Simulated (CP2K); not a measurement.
# C 1s spectrum of 1-propanol

1-propanol (C₃H₈O) as a free molecule: its C 1s excitations, computed by linear-response time-dependent DFT in CP2K (PBE with 45 % exact exchange, aug-cc-pVDZ basis) at a relaxed geometry; the core level is corrected by the GW2X method. Each line is drawn as a Gaussian of 0.4 eV full width. Dashed lines mark the ionisation thresholds.

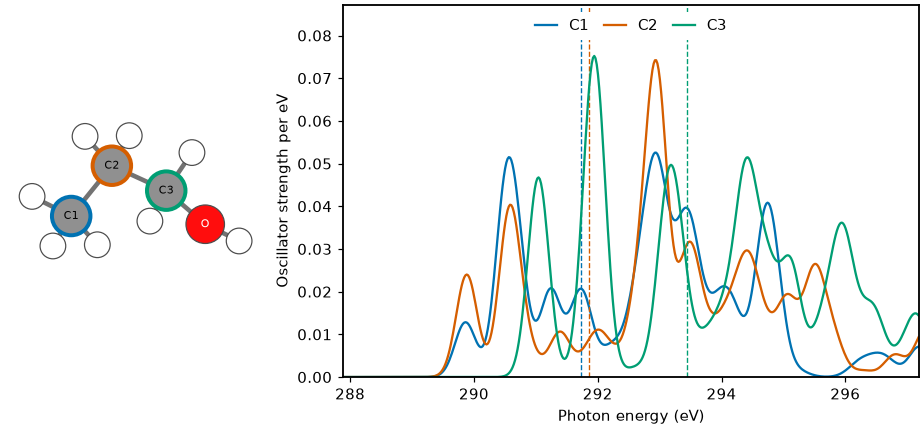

The first maxima lie at 289.9 eV, a weak one, for C1 (bonded to C and three H), 289.9 eV for C2 (bonded to two C and two H) and 291.0 eV for C3 (bonded to C, O and two H). The level of C3 is the deepest: its ionisation energy, 293.4 eV, exceeds that of C1 by 1.7 eV. Against measured spectra such C 1s lines come out up to 2.5 eV too high, by how much varies from molecule to molecule. Vibrations aren't included. Above the threshold the continuum is cut into single lines by the finite basis, so their positions mean little.

Run time: 24 s on 2 threads of Arm Neoverse V2, shared host (CP2K, core-level spectrum, PBEh(45%), all-electron, C3H8O, 12 atoms, basis aug-cc-pVDZ).
